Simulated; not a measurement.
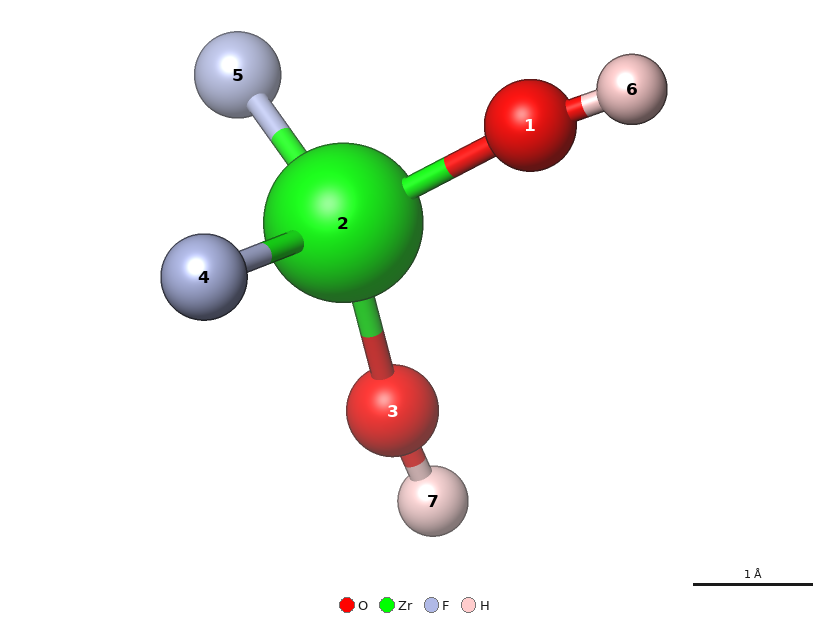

Orthographic view. Depth is shown by fading: the farther an atom, the more it takes the colour of the background. The species is neutral and a spin singlet. The computed structure is the end point of a PBE0-D4/def2-TZVP optimisation.

Give the geometry as a Z-matrix, atoms in numerical order, with these reference atoms: 2 to 1; 3 to 2, 1; 4 to 2, 3, 1; 5 to 2, 3, 4; 6 to 1, 4, 2; 7 to 3, 4, 2.

```
O  
Zr   1   1.910
O    2   1.910   1   111.7
F    2   1.913   3   109.1   1  -120.6
F    2   1.913   3   109.1   4  -118.8
H    1   0.952   4   148.1   2  -166.0
H    3   0.952   4   148.1   2   166.1
```

Time and hardware: a run of the PBE0-D4/def2-TZVP relaxation behind this (7 atoms in its input) took 25 s of wall time on 4 threads of Arm Neoverse V1. The host was shared, and the program was a development build.
